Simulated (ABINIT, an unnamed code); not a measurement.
The system is Li3HO, space group Pm-3m.

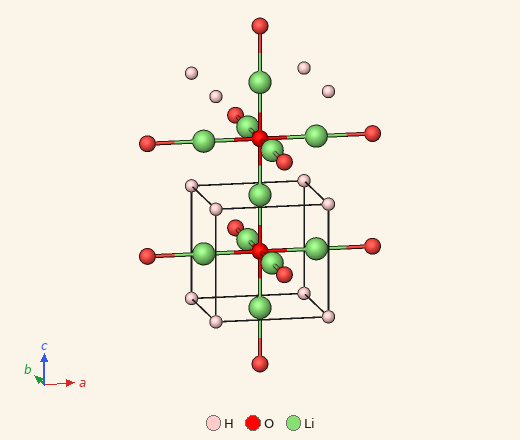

The structure (hydrogen pink, oxygen red, lithium green). 1×1×2 cells are drawn. Some periodic images of atoms are drawn too.

It takes space group Pm-3m (No. 221, cubic). The conventional cell has a = 3.638 Å, b = 3.638 Å, c = 3.638 Å, α = 90.00°, β = 90.00°, γ = 90.00°. Nearest to H lie 12 Li at 2.57 Å. Nearest to O lie 6 Li at 1.82 Å. Nearest to Li lie 2 O at 1.82 Å. Farther neighbours and most contacts between anions are not listed.

```cif
data_structure
_symmetry_space_group_name_H-M 'P 1'
_symmetry_Int_Tables_number 1
_cell_length_a 3.6377
_cell_length_b 3.6377
_cell_length_c 3.6377
_cell_angle_alpha 90.000
_cell_angle_beta 90.000
_cell_angle_gamma 90.000
_cell_volume 48.14
loop_
_atom_site_label
_atom_site_type_symbol
_atom_site_fract_x
_atom_site_fract_y
_atom_site_fract_z
_atom_site_occupancy
H1 H 0.00000 0.00000 0.00000 1
O2 O 0.50000 0.50000 0.50000 1
Li3 Li 0.50000 0.50000 0.00000 1
Li4 Li 0.50000 0.00000 0.50000 1
Li5 Li 0.00000 0.50000 0.50000 1
```

Level of theory: DFT LDA, scalar-relativistic, plane waves, norm-conserving pseudopotentials of its library (PseudoDojo's, some remade), in the unnamed code. Settings: cutoff 1142.88 eV, 6×6×6 k-mesh, fixed occupations, PseudoDojo norm-conserving pseudopotentials potentials.

The structure was built from a prototype and need not be the compound's stable phase.

**Question.** Give the Born charge (rows field, columns displacement) at this level of theory.

Neutrality makes the Born charges add up to zero. Symmetry leaves 3 kinds of site among the 5 atoms, and equivalent atoms share their principal values. Mean Born charge (rows field, columns displacement): H1 -1.06, O2 -2.19, Li3 1.09 e.

Born charge (rows field, columns displacement) (e), principal values of the symmetric part by kind of site:

```csv
atom,atoms with these values,low,middle,high,mean
H1,1,-1.06,-1.06,-1.06,-1.06
O2,1,-2.19,-2.19,-2.19,-2.19
Li3,3,0.98,1.14,1.14,1.09
```

In full for O2:

```
-2.19  0.00  0.00
 0.00 -2.19  0.00
 0.00  0.00 -2.19
```

Cost of the run (unnamed code, DFPT phonons, LDA, Li3HO, 5 atoms, k-mesh 6×6×6, cutoff 1142.9 eV): 29 s of wall time on 4 threads of Arm Neoverse V1, shared host.

[Host names and launcher messages were left out of these logs when they were recorded.]

[Logs are printed without paths, hosts, clocks, repeated set-up lines and the standing remarks that a program may print on its own settings, such as how far it seeks lower states.]

[Hosts, paths, dates, database ids (printed as entryN), source tags and the programs' standing remarks are cut or masked in the printed files.]
